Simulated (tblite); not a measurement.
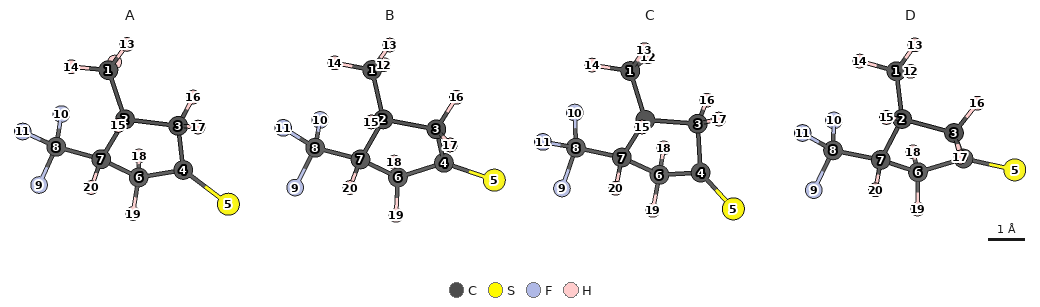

4 geometries from one relaxation of C7H9F3S, in shuffled order. Style: ball-and-stick. Shown at a tilt.

Theory: GFN2-xTB geometry optimisation, gas phase in tblite 0.8.0. 

### Put them in the order of the run, from the start to the converged end.

C, A, B, D. They are steps 0, 29, 64, 116, at +186.0 kJ/mol, +12.9 kJ/mol, +7.02 kJ/mol relative to the last. The atom that moves furthest after the best rigid fit is S5 (1.76 Å). By element the largest moves are S 1.76 Å, H 1.44 Å, C 0.53 Å, F 0.40 Å. Near-neighbour distances that change, for instance: C4–S5 1.432 → 1.616 Å, C2–C7 1.482 → 1.545 Å, C8–F9 1.397 → 1.345 Å, C1–H13 1.138 → 1.088 Å. Among the angles between lasting bonds that change: C3–C2–H15 103.0° → 111.5°, H16–C3–H17 114.6° → 107.2°, H18–C6–H19 114.0° → 106.9°. Over 116 geometry steps the energy falls by 186.0 kJ/mol. Cost: 2 s on 2 threads of Intel(R) Xeon(R) Platinum 8259CL CPU @ 2.50GHz (shared host).
